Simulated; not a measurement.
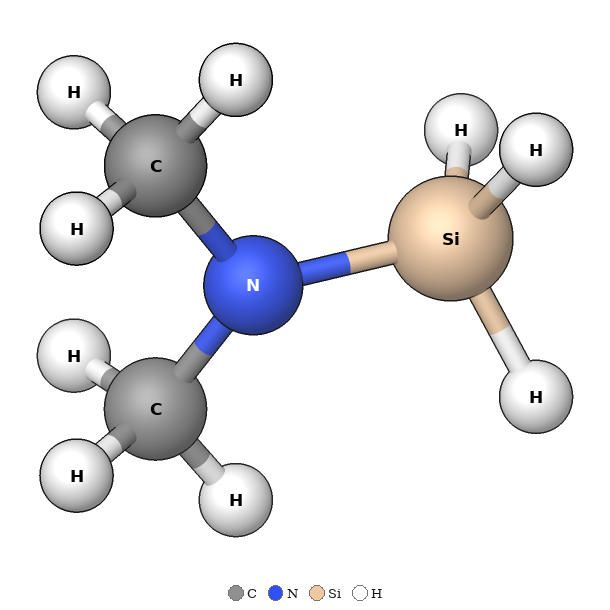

Starting geometry of the run.

The calculation was set up as follows.

```yaml
crystal:
  periodic: [false, false, false]
  atoms:
    - {symbol: C, position_ang: [-0.853399, 1.051464, -0.567418]}
    - {symbol: N, position_ang: [-0.064295, 0.101377, 0.176945]}
    - {symbol: C, position_ang: [1.257324, 0.576782, 0.503671]}
    - {symbol: Si, position_ang: [-0.404351, -1.580401, 0.101948]}
    - {symbol: H, position_ang: [-0.416110, 1.292475, -1.548479]}
    - {symbol: H, position_ang: [-0.947511, 1.991470, -0.009415]}
    - {symbol: H, position_ang: [-1.860696, 0.663664, -0.735383]}
    - {symbol: H, position_ang: [1.197400, 1.509099, 1.079020]}
    - {symbol: H, position_ang: [1.870059, 0.778322, -0.388362]}
    - {symbol: H, position_ang: [1.787117, -0.156700, 1.115698]}
    - {symbol: H, position_ang: [0.068741, -2.275320, -1.137069]}
    - {symbol: H, position_ang: [-1.879715, -1.752298, 0.167039]}
    - {symbol: H, position_ang: [0.265635, -2.234734, 1.256705]}
basis:
  gaussian: {orbitals: def2-SVP}
hamiltonian: {xc: {name: revPBE}}
md: {timestep: 0.5 fs, n_steps: 30, ensemble: nvt_langevin, temperature: 300, initial_velocities: maxwell_boltzmann, friction: 0.01, seed: 465}
```

Command:

```sh
dft run in.yaml --threads 4 --pin off --events-out ev --progress --plain --max-ram 10444MiB
```

Output (its end):

```
mean field -11580.07771697 eV, -425.5600068402 hartree, gradient 3.1e-5 eV, S^2 0.000000; 1 other end points of the search recorded, 0 dependent functions left out
the calculation of the forces begins
reference -11580.07776197 eV, -425.5600084938 hartree; 21, 21 occupied and 84, 84 virtual orbitals, 1206 factors
md step    30: t =    15.00 fs  T =   190.8 K  F+E_penalty+E_count = -11580.07771697 eV  E_kin = 0.320677 eV  (30 SCF iters)
Total energy: -11580.07776197 eV, -425.5600084938 hartree
Atom 0 at    -0.842065     1.085686    -0.611515 Å, force    -0.636017    -0.182805     0.035220 eV/Å
Atom 1 at    -0.067619     0.143606     0.200953 Å, force     0.402096    -0.194073    -0.368317 eV/Å
Atom 2 at     1.263521     0.606782     0.519489 Å, force     2.414213     0.804412    -0.012530 eV/Å
Atom 3 at    -0.376882    -1.601772     0.073143 Å, force    -0.558591     0.534962     0.430191 eV/Å
Atom 4 at    -0.311730     1.411595    -1.545191 Å, force    -0.012327     0.029554     0.184663 eV/Å
Atom 5 at    -1.131725     1.998174    -0.014895 Å, force     0.224241    -0.260869    -0.253273 eV/Å
Atom 6 at    -1.798674     0.589092    -0.935622 Å, force     0.375008     0.313298     0.150913 eV/Å
Atom 7 at     1.299421     1.582490     1.146209 Å, force    -0.329815    -1.105905    -0.415512 eV/Å
Atom 8 at     1.952950     0.895650    -0.398617 Å, force    -1.126138    -0.419910     0.806922 eV/Å
Atom 9 at     1.926545    -0.176625     1.051967 Å, force    -1.063347     0.750728    -0.303029 eV/Å
Atom 10 at     0.185436    -2.408465    -1.046803 Å, force     0.458374    -0.089480    -0.283188 eV/Å
Atom 11 at    -1.846542    -1.678879    -0.121778 Å, force    -0.415659    -0.079512    -0.038759 eV/Å
Atom 12 at    -0.054359    -2.240406     1.386663 Å, force     0.267963    -0.100399     0.066699 eV/Å
Dipole moment:     0.082996     0.133471    -0.078957 e Å
```

The run converged.

Run time: the run behind this (13 atoms in its input) needed 20 s on 4 threads of Intel Xeon Platinum 8581C. The host was shared, and the program was a development build.
